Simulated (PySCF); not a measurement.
# C₄H₁₁N (SMILES CNC(C)C): what the fields show

```yaml
atoms:
  - { symbol: C, position_ang: [2.0144, -0.3972, 0.1997] }
  - { symbol: N, position_ang: [0.8266, 0.2985, 0.6440] }
  - { symbol: C, position_ang: [-0.2784, 0.3270, -0.2997] }
  - { symbol: C, position_ang: [-0.9368, -1.0385, -0.5416] }
  - { symbol: C, position_ang: [-1.3137, 1.3281, 0.2103] }
  - { symbol: H, position_ang: [1.8816, -1.4778, 0.0413] }
  - { symbol: H, position_ang: [2.3480, 0.0477, -0.7382] }
  - { symbol: H, position_ang: [2.7962, -0.2560, 0.9455] }
  - { symbol: H, position_ang: [0.5083, -0.0870, 1.5284] }
  - { symbol: H, position_ang: [0.1322, 0.6941, -1.2487] }
  - { symbol: H, position_ang: [-0.2192, -1.7518, -0.9403] }
  - { symbol: H, position_ang: [-1.3383, -1.4327, 0.3910] }
  - { symbol: H, position_ang: [-1.7515, -0.9411, -1.2544] }
  - { symbol: H, position_ang: [-2.0997, 1.4721, -0.5261] }
  - { symbol: H, position_ang: [-0.8362, 2.2829, 0.4105] }
  - { symbol: H, position_ang: [-1.7638, 0.9673, 1.1328] }
```

Geometry: GFN2-xTB.

Level of theory: PBE0/pcSseg-1, SCF density, in a methanol solvent model, non-relativistic in PySCF.

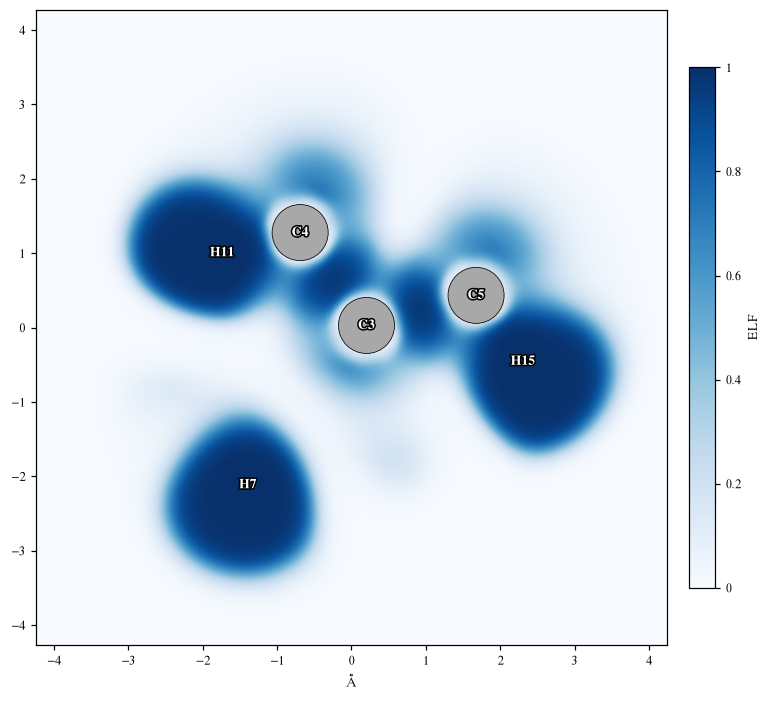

Figure 1. ELF on the plane of atoms C3, C5 and H15. Grey discs cover the atomic cores.

Describe what can be read from this map.

Answer.
- The section cuts through C and H sites.
- C–C (1.53 Å): the ELF peaks at about 0.95 between the atoms, as expected for localised, covalent bonding.
- C–H (1.09 Å): the ELF climbs to about 1 towards the hydrogen, as it does in any bond to H (a covalent bond by its length).

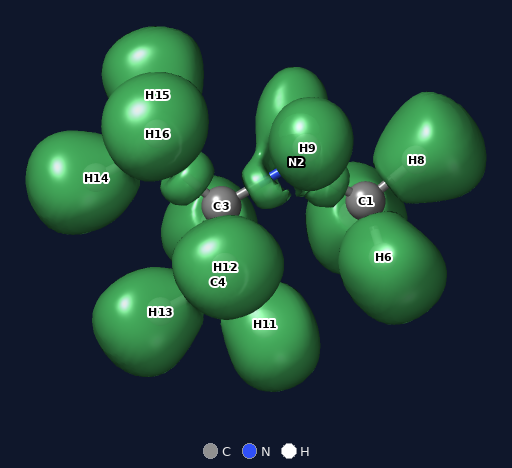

Figure 2. Isosurface of the electron localisation function at 0.75 (green), seen at a tilt. Only the valence region is drawn (cores and ρ < 0.01 e/Å³ removed).

Where are the electrons localised?

Answer. At this value the surface marks out two regions between bonded C–C atoms (shared pairs), ten regions around hydrogen nuclei and one joined region spread over several atoms (H, N), in which their bonds and any lone pairs are merged. Along the contacts the grid gives the following. C–N (1.45 Å): the ELF peaks at about 0.95 between the atoms, as expected for a shared electron pair.

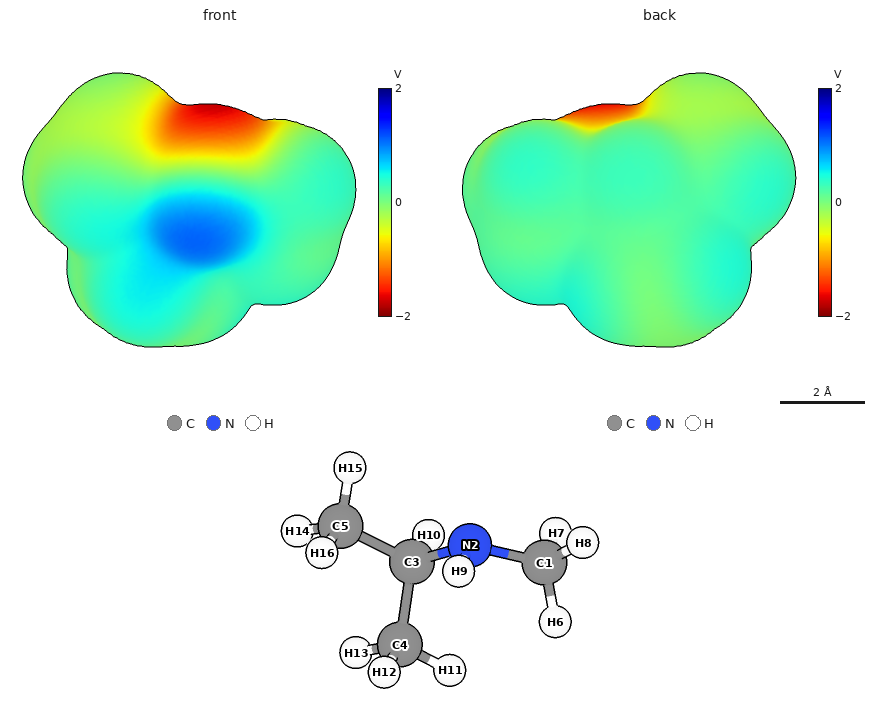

Figure 3. The molecular electrostatic potential painted on the density surface at 0.001 e/bohr³, seen from the front and from behind; red is negative and blue positive. The bare structure is drawn below in the same view.

Where is the surface potential most negative and most positive?

Answer. The most negative region (about −1.7 V) lies over N2, the most positive (about +1.1 V) over H9. N2 is a likely acceptor of a hydrogen bond.

How polar is the molecule by this calculation?

Answer. Its dipole moment is 1.31 D.

Cost: the PBE0/pcSseg-1 NMR shielding run behind this (16 atoms in its input) took 16 s on one thread of Arm Neoverse V2, with a peak memory of 0.78 GiB. The host was shared, so the time is rough.
